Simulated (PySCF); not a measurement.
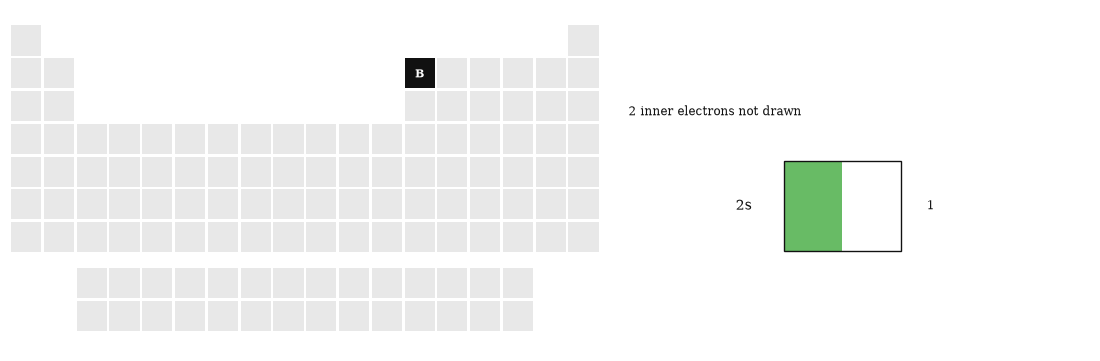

*Left, the place of boron in the periodic table; right, the outer shells of the nominal configuration: a box for each of the 2l + 1 orbitals, shaded by the share of the shell that is filled, with the electron count at the right.*

Atomic calculation for B²⁺

System: B²⁺, configuration 1s2 2s1, multiplicity 2.
Method: unrestricted M06-2X, cc-pVDZ-DK, spin-free X2C-1e, Gaussian nucleus (PySCF).

The input:
```python
from pyscf import gto, scf, dft, mp, cc
import basis_set_exchange as bse
mol = gto.M(atom="B 0 0 0", charge=2, spin=1, symmetry="D2h",
            basis=gto.basis.parse(bse.get_basis("cc-pVDZ-DK", elements=["B"], fmt="nwchem", header=False)),
            nucmod="G")
mf = dft.UKS(mol, xc="M062X").sfx2c1e()
mf.irrep_nelec = {'Ag': (2, 1)}
mf.kernel()
```

The script is an equivalent of what the driver set up; the driver started from orbitals of its own, so the log can be shorter than this script's would be, and it computed the properties (radii, ⟨L²⟩, response) afterwards. It also set what the script leaves out: ang = 6. It held the occupations shell by shell, which the script's counts by irreducible representation don't always enforce.

The run was one of a batch that the task file lists, launched with:
```bash
OMP_NUM_THREADS=1 python <driver script> TASK.json OUT
```

Log (extracts):
```
damping factor = 0
level_shift factor = 0
DIIS = <class 'pyscf.scf.diis.CDIIS'>
diis_start_cycle = 1
diis_space = 10
diis_damp = 0
SCF conv_tol = 1e-09
SCF conv_tol_grad = None
number electrons alpha = 2  beta = 1
XC functionals = M062X
    Y. Zhao and D. G. Truhlar.,  Theor. Chem. Acc. 120, 215 (2008)
    Y. Zhao and D. G. Truhlar.,  Theor. Chem. Acc. 120, 215 (2008)
cycle= 1 E= -23.4369291249948  delta_E= -0.000274  |g|= 0.00269  |ddm|= 0.129
cycle= 2 E= -23.4369318338583  delta_E= -2.71e-06  |g|= 0.000284  |ddm|= 0.0208
cycle= 3 E= -23.4369318876688  delta_E= -5.38e-08  |g|= 1.26e-05  |ddm|= 0.00359
cycle= 4 E= -23.4369318878466  delta_E= -1.78e-10  |g|= 2.69e-07  |ddm|= 0.000227
converged SCF energy = -23.4369318878466  <S^2> = 0.75000065  2S+1 = 2.0000007
```

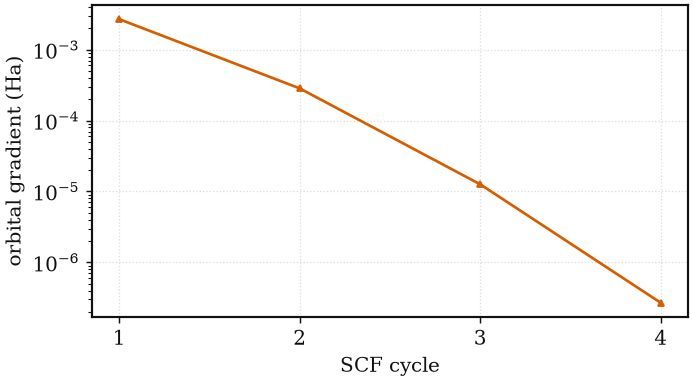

*Convergence: orbital gradient against the SCF cycle.*

The residual falls at every step. It goes from 0.0027 to 2.7×10⁻⁷ in 4 steps.

What the run reported:

| quantity | value |
| --- | --- |
| outcome | converged |
| total energy | −23.436932 hartree |
| ⟨S²⟩ | 0.750 |
| SCF iterations | 4 |
| hardware | 1 thread of Arm Neoverse V1, 23 GiB of memory available, shared host |

What is odd here:

One thing in this input was made odd on purpose: angular grid far too coarse. The program ran to the end. The state is spherical (⟨L²⟩ = 0), so a coarse angular grid should matter little or not at all here.

Cost: the PySCF run behind this took 0.03 s on one thread of Arm Neoverse V1. The machine was shared, so the time is rough. Work shared with other runs, such as the integrals, isn't counted.
